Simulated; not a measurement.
**CH4Be (BeMeH): levels of theory compared**

Aim: a comparison of 6 runs (UHF/STO-3G, BLYP/STO-3G, UB3LYP/STO-3G, UPBE/STO-3G, revPBE/STO-3G, UCCSD(T)/STO-3G) of CH4Be (BeMeH). 

The results are computed with an electronic-structure code.

## Step 1: The molecule

The species is CH4Be (6 atoms), typed as a singlet with charge 0. SMILES: `[H][Be][CH3]`. The start is not the relaxed shape.

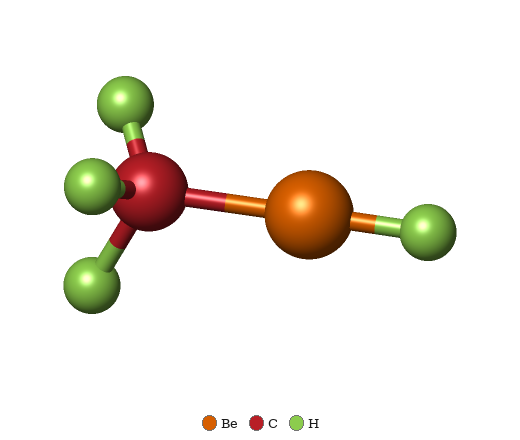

Viewed from a chosen angle; beryllium orange, carbon red, hydrogen green.

## Step 2: The energy at UHF/STO-3G (run 1)

File run.yaml:

```yaml
crystal:
  periodic: [false, false, false]
  atoms:
    - {symbol: Be, position_ang: [0.129939, 0.213052, -1.273913]}
    - {symbol: C, position_ang: [0.139719, 0.207332, 0.451787]}
    - {symbol: H, position_ang: [-0.292381, 1.098572, 0.910557]}
    - {symbol: H, position_ang: [1.136159, 0.134762, 0.892877]}
    - {symbol: H, position_ang: [-0.550560, -0.828180, 1.012550]}
    - {symbol: H, position_ang: [0.127469, 0.210062, -2.554683]}
basis:
  gaussian: {orbitals: STO-3G}
magnetization: {spin_polarized: true, initial_magnetization: 0}
hamiltonian: {xc: hf}
accuracy: high
```

The run is started by

```
$ dft run run.yaml --threads 1 --pin off --max-ram 2610MiB --events-out events.jsonl --progress --plain --runs-dir runs
```

The log of the run:

```text
Warning: RAYON_NUM_THREADS=1 ignored (pool sized by the plan → 1); use --threads N
Functional definition: HF
  name "HF"
  exchange = exact_x
  correlation = 0
230 factors; integrals over basis functions are off by at most 5.2e-8 eV
mean field evaluation 1: about -1471.6836 eV, gradient 7.7e0 eV
mean field evaluation 2: about -1471.7165 eV, gradient 7.6e0 eV
mean field evaluation 4: about -1472.3616 eV, gradient 2.8e-1 eV
mean field evaluation 8: about -1472.3616 eV, gradient 7.4e-7 eV
mean field -1472.36160925 eV, -54.1082911374 hartree, gradient 7.9e-8 eV, S^2 0.000000; 0 other end points of the search recorded, 0 dependent functions left out
reference -1472.36160925 eV, -54.1082911374 hartree; 7, 7 occupied and 7, 7 virtual orbitals, 230 factors
Total energy: -1472.36160925 eV, -54.1082911374 hartree
```

Run time: 0.08 s. Hardware: 1 thread of Arm Neoverse V1, shared host.

## Step 3: The energy at BLYP/STO-3G (run 2)

File molecule.yaml:

```yaml
crystal:
  periodic: [false, false, false]
  atoms:
    - {symbol: Be, position_ang: [0.129939, 0.213052, -1.273913]}
    - {symbol: C, position_ang: [0.139719, 0.207332, 0.451787]}
    - {symbol: H, position_ang: [-0.292381, 1.098572, 0.910557]}
    - {symbol: H, position_ang: [1.136159, 0.134762, 0.892877]}
    - {symbol: H, position_ang: [-0.550560, -0.828180, 1.012550]}
    - {symbol: H, position_ang: [0.127469, 0.210062, -2.554683]}
basis:
  gaussian: {orbitals: STO-3G}
hamiltonian: {xc: {name: BLYP}}
accuracy: high
```

The run is started by

```
$ dft run molecule.yaml --threads 1 --pin off --max-ram 2610MiB --events-out events.jsonl --progress --plain --runs-dir runs
```

The log of the run:

```text
Warning: RAYON_NUM_THREADS=1 ignored (pool sized by the plan → 1); use --threads N
Functional definition: BLYP
  name "BLYP"
  parameter beta = 0.0042
  parameter a = 0.04918
  parameter b = 0.132
  parameter c = 0.2533
  parameter d = 0.349
  exchange = b88_x(beta = beta)
  correlation = lyp_c(a = a, b = b, c = c, d = d)
230 factors; integrals over basis functions are off by at most 5.2e-8 eV
mean field evaluation 1: about -1482.6231 eV, gradient 6.4e0 eV
mean field evaluation 2: about -1482.5877 eV, gradient 7.6e0 eV
mean field evaluation 4: about -1482.7647 eV, gradient 1.1e-1 eV
mean field evaluation 8: about -1482.6800 eV, gradient 1.3e-3 eV
mean field -1482.68003102 eV, -54.4874861435 hartree, gradient 4.8e-8 eV, S^2 0.000000; 0 other end points of the search recorded, 0 dependent functions left out
reference -1482.68007314 eV, -54.4874876913 hartree; 7, 7 occupied and 7, 7 virtual orbitals, 230 factors
Total energy: -1482.68007314 eV, -54.4874876913 hartree
```

Run time: 0.83 s. Hardware: 1 thread of Arm Neoverse V1, shared host.

Runs 3 to 5 aren't shown in full; the table further down has their settings and results.

## Step 4: A single-point energy at UCCSD(T)/STO-3G (run 6)

File in.yaml:

```yaml
basis:
  gaussian:
    orbitals: STO-3G
crystal:
  periodic: [false, false, false]
  atoms:
    - {symbol: Be, position_ang: [0.129939, 0.213052, -1.273913]}
    - {symbol: C, position_ang: [0.139719, 0.207332, 0.451787]}
    - {symbol: H, position_ang: [-0.292381, 1.098572, 0.910557]}
    - {symbol: H, position_ang: [1.136159, 0.134762, 0.892877]}
    - {symbol: H, position_ang: [-0.550560, -0.828180, 1.012550]}
    - {symbol: H, position_ang: [0.127469, 0.210062, -2.554683]}
magnetization:
  spin_polarized: true
  initial_magnetization: 0
correlation:
  method: ccsd_t
  frozen_orbitals: {Be: 0, C: 1, H: 0}
accuracy: high
scf:
  omitted_lower_state_checks: [cluster_reference, increment]
```

The run is started by

```
$ dft run in.yaml --threads 1 --pin off --max-ram 2610MiB --events-out events.jsonl --progress --plain --runs-dir runs
```

The log of the run:

```text
Warning: RAYON_NUM_THREADS=1 ignored (pool sized by the plan → 1); use --threads N
Functional definition: HF
  name "HF"
  exchange = exact_x
  correlation = 0
these checks for a lower state are left out or cut short: cluster_reference, increment
230 factors; integrals over basis functions are off by at most 5.2e-8 eV
mean field evaluation 1: about -1471.6836 eV, gradient 7.7e0 eV
mean field evaluation 2: about -1471.7165 eV, gradient 7.6e0 eV
mean field evaluation 4: about -1472.3616 eV, gradient 2.8e-1 eV
mean field evaluation 8: about -1472.3616 eV, gradient 7.4e-7 eV
mean field -1472.36160925 eV, -54.1082911374 hartree, gradient 7.9e-8 eV, S^2 0.000000; 0 other end points of the search recorded, 0 dependent functions left out
1 core orbitals not correlated: weight in the atoms' cores, before any rotation towards them, 1.000 or more for the frozen orbitals, at most 0.000 for the correlated occupied ones
reference -1472.36160925 eV, -54.1082911374 hartree; 6, 6 occupied and 7, 7 virtual orbitals, 230 factors
second order -2.27897947 eV of doubles, -0.00000000 eV of singles
cycle   1  -2.81164451 eV  change   -5.3e-1 eV  update   5.9e-2
cycle   2  -3.09622462 eV  change   -2.8e-1 eV  update   2.4e-2
cycle   3  -3.11185249 eV  change   -1.6e-2 eV  update   4.1e-3
cycle   4  -3.11323478 eV  change   -1.4e-3 eV  update   1.4e-3
cycle   5  -3.11366483 eV  change   -4.3e-4 eV  update   4.1e-4
cycle   6  -3.11360363 eV  change    6.1e-5 eV  update   9.0e-5
cycle   7  -3.11361508 eV  change   -1.1e-5 eV  update   3.0e-5
cycle   8  -3.11362449 eV  change   -9.4e-6 eV  update   1.2e-5
cycle   9  -3.11361822 eV  change    6.3e-6 eV  update   3.6e-6
cycle  10  -3.11361851 eV  change   -2.8e-7 eV  update   1.2e-6
cycle  11  -3.11361841 eV  change    1.0e-7 eV  update   4.0e-7
cycle  12  -3.11361863 eV  change   -2.2e-7 eV  update   1.2e-7
cycle  13  -3.11361859 eV  change    3.5e-8 eV  update   3.8e-8
cycle  14  -3.11361857 eV  change    3.0e-8 eV  update   1.7e-8
cycle  15  -3.11361843 eV  change    1.4e-7 eV  update   5.7e-8
cycle  16  -3.11361838 eV  change    5.1e-8 eV  update   1.9e-8
cycle  17  -3.11361837 eV  change    1.1e-8 eV  update   4.3e-9
cycle  18  -3.11361836 eV  change    1.5e-9 eV  update   1.4e-9
cycle  19  -3.11361836 eV  change  -3.8e-11 eV  update  3.7e-10
perturbative correction -0.02372206 eV, -0.0008717696 hartree
Total energy: -1475.49894967 eV, -54.2235862714 hartree
Checks for a lower state left out: cluster_reference, increment
```

It took 0.18 s on 1 thread of Arm Neoverse V1, shared host.

## Step 5: Overview of the runs

```tsv
run	level	frozen core orbitals	energy (Eh)	wall time
1	UHF/STO-3G	–	-54.108291	0.08 s
2	BLYP/STO-3G	–	-54.487488	0.83 s
3	UB3LYP/STO-3G	–	-54.542117	1.4 s
4	UPBE/STO-3G	–	-54.428712	1.4 s
5	revPBE/STO-3G	–	-54.517461	0.83 s
6	UCCSD(T)/STO-3G	1	-54.223586	0.18 s
```

## Step 6: Outcome

| quantity | value |
| --- | --- |
| run 6: total energy | -54.22359 Eh |
| run 6: correlation energy (1 core orbital frozen) | -115.3 mEh |
| run 6: (T) correction | -0.87 mEh |
| run 6: T1 diagnostic | 0.005 |

**Reading.** Totals of different functionals can't be ranked against each other. All runs together took 4.7 s, the longest 1.4 s.
